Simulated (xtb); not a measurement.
## Polarizability calculation, with input and output: C$_{2}$H$_{6}$FGeN (charge +1)

The run: polarizability calculation of C$_{2}$H$_{6}$FGeN, charge +1, multiplicity 2. Method and program: PTB (xtb 6.7.1 later snapshot).

The geometry is that of the parent species in another charge or spin state. The geometry comes from this level: PBE0-D4/def2-TZVP.

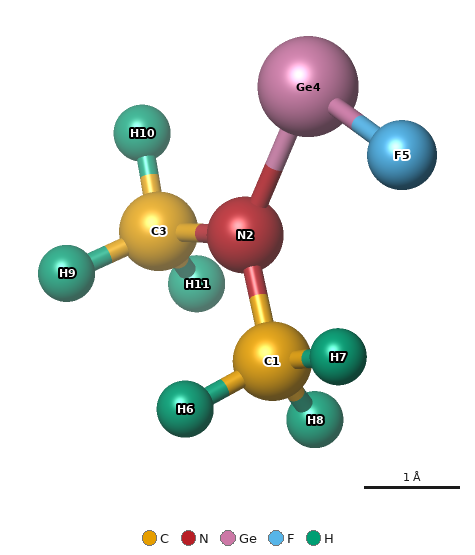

The structure as given in the input (ball-and-stick view, seen at a tilt; atoms are numbered from 1 in the order of the input). Sticks mark near contacts.

Input file (start.xyz):
```
11

C     -0.93060000     0.65790000    -0.22430000
N      0.33810000     0.05670000     0.10380000
C      0.35240000    -1.38160000     0.00460000
Ge     1.85640000     0.92620000     0.60970000
F      1.18910000     2.56690000     0.53150000
H     -1.22430000     0.41490000    -1.25380000
H     -0.86800000     1.74060000    -0.12490000
H     -1.72210000     0.28800000     0.44030000
H      0.11540000    -1.71530000    -1.01380000
H      1.34020000    -1.77400000     0.26540000
H     -0.38090000    -1.83710000     0.68230000
```

File .CHRG:
```
1
```

File .UHF:
```
1
```

Hardware: 1 thread of Arm Neoverse V1, 24 GiB of memory available, shared host.

Run as:
```bash
xtb start.xyz --alpha --ptb | tee start.out
```

Output:
```
* xtb version 6.7.1
   ID    Z sym.   atoms
    1    6 C      1, 3
    2    7 N      2
    3   32 Ge     4
    4    9 F      5
    5    1 H      6-11

           -------------------------------------------------
          |                Calculation Setup                |
           -------------------------------------------------

          program call               : xtb start.xyz --alpha --ptb
          coordinate file            : start.xyz
          omp threads                :                     1

           -------------------------------------------------
          |                      P T B                      |
           -------------------------------------------------

                              @@@ @

          ...................................................
          :                      SETUP                      :
          :.................................................:
          :  # atomic orbitals                  95          :
          :  # shells                           43          :
          :  # electrons                        29          :
          :  # open shells                       1          :
          :  max. iterations                     2          :
          :  Hamiltonian                       PTB          :
          :  PC potential                    false          :
          :  electronic temp.          300.0000000     K    :
          :  -> integral cutoff          0.2500000E+02      :
          :  verbosity level                     2          :
          ...................................................

          --- Calculation progress: ---
              1st iteration...
              2nd iteration...
          --- Two-step SCF done. ---

           -------------------------------------------------
          |                Property Printout                |
           -------------------------------------------------

    * Orbital Energies and Occupations

         #    Occupation            Energy/Eh            Energy/eV
      -------------------------------------------------------------
         1        2.0000           -1.4227290             -38.7144
       ...           ...                  ...                  ...
         3        2.0000           -1.0196947             -27.7473
         4        2.0000           -0.9754169             -26.5424
         5        2.0000           -0.8863411             -24.1186
         6        2.0000           -0.7748363             -21.0844
         7        2.0000           -0.7553633             -20.5545
         8        2.0000           -0.7463048             -20.3080
         9        2.0000           -0.6786413             -18.4668
        10        2.0000           -0.6768426             -18.4178
        11        2.0000           -0.6543736             -17.8064
        12        2.0000           -0.6504219             -17.6989
        13        2.0000           -0.6444887             -17.5374
        14        2.0000           -0.5428963             -14.7730
        15        1.0000           -0.4584721             -12.4757 (HOMO)
        16                         -0.1081997              -2.9443 (LUMO)
        17                         -0.0115813              -0.3151
        18                          0.0263683               0.7175
        19                          0.0381768               1.0388
        20                          0.0539489               1.4680
        21                          0.0998582               2.7173
        22                          0.1070239               2.9123
        23                          0.1551621               4.2222
        24                          0.1745584               4.7500
        25                          0.2039083               5.5486
        26                          0.2219943               6.0408
       ...                                ...                  ...
        95                        201.7200212            5489.0812
      -------------------------------------------------------------
                  HL-Gap            0.3502724 Eh            9.5314 eV
             Fermi-level            0.0000000 Eh            0.0000 eV

    * Atomic partial charges (q)     Shell populations (p)
    ------------------------------------------------------------------------------------
      #  sym   q                     1          2          3          4          5
    ------------------------------------------------------------------------------------
      1  C    -0.07548               0.54503    0.26630    2.20076    0.79226    0.27114
      2  N     0.14401               0.82858    0.31011    2.63446    0.94081    0.14202
      3  C    -0.10745               0.54767    0.26542    2.21658    0.80079    0.27700
      4  Ge    0.80882               1.07973    0.40645    1.10349    0.28004    0.32147
      5  F    -0.33576               1.33959    0.50103    3.90336    1.57662    0.01517
      6  H     0.10837               0.63532    0.11655    0.13976
      7  H     0.07610               0.65982    0.12356    0.14052
      8  H     0.10804               0.63563    0.11663    0.13971
      9  H     0.10600               0.63730    0.11701    0.13968
     10  H     0.06141               0.66943    0.13031    0.13885
     11  H     0.10595               0.63735    0.11701    0.13970
    ------------------------------------------------------------------------------------
      total:   1.00000

Wiberg/Mayer (AO) data.
largest (>0.10) Wiberg bond orders for each atom

 ---------------------------------------------------------------------------
     #   Z sym  total        # sym  WBO       # sym  WBO       # sym  WBO
 ---------------------------------------------------------------------------
     1   6      3.905 --     2      1.064     7      0.981     8      0.919
                             6      0.919
     2   7      3.011 --     3      1.077     1      1.064     4      0.841
     3   6      3.946 --     2      1.077    10      1.012    11      0.924
                             9      0.923
     4  32      1.818 --     5      0.996     2      0.841
     5   9      1.011 --     4      0.996
     6   1      0.948 --     1      0.919
     7   1      0.976 --     1      0.981
     8   1      0.948 --     1      0.919
     9   1      0.951 --     3      0.923
    10   1      1.014 --     3      1.012
    11   1      0.951 --     3      0.924
 ---------------------------------------------------------------------------

Topologies differ in total number of bonds
Writing topology from bond orders to xtbtopo.mol

 --------------------------------------
    Molecular dipole moment (a.u.)
    X        Y        Z
 --------------------------------------
    0.4356  -0.8510   0.0653
 --------------------------------------
    Total dipole moment (a.u. / Debye):
    0.9582   2.4356

 --------------------------------------
    Molecular quadrupole tensor: (a.u.)
         X         Y         Z
    X    3.8726
    Y   -2.0259   -5.6533
    Z    1.0359   -1.8799    1.7807

 --------------------------------------
    Numerical polarizability tensor: (a.u.)
         X         Y         Z
    X   57.7373    1.4345    3.9017
    Y    1.4345   63.4833    1.7460
    Z    3.9017    1.7460   46.0525
 --------------------------------------
    Total isotropic dipole polarizability (a.u. / Å³):
   55.7577   8.2624

------------------------------------------------------------------------
------------------------------------------------------------------------
 total:
 *  cpu-time:     0 d,  0 h,  0 min,  0.040 sec
 * ratio c/w:     1.000 speedup
 SCF:
 *  cpu-time:     0 d,  0 h,  0 min,  0.038 sec
 * ratio c/w:     1.000 speedup
```

Standard error:
```
normal termination of xtb
```

Key numbers:

```json
{"quantity": "outcome", "value": "converged"}
{"quantity": "electrons treated", "value": "29"}
{"quantity": "peak memory", "value": "0.074 GiB"}
```

Notes:

The record of the run, not the program, notes: no spin polarisation: high-spin states lie too high.
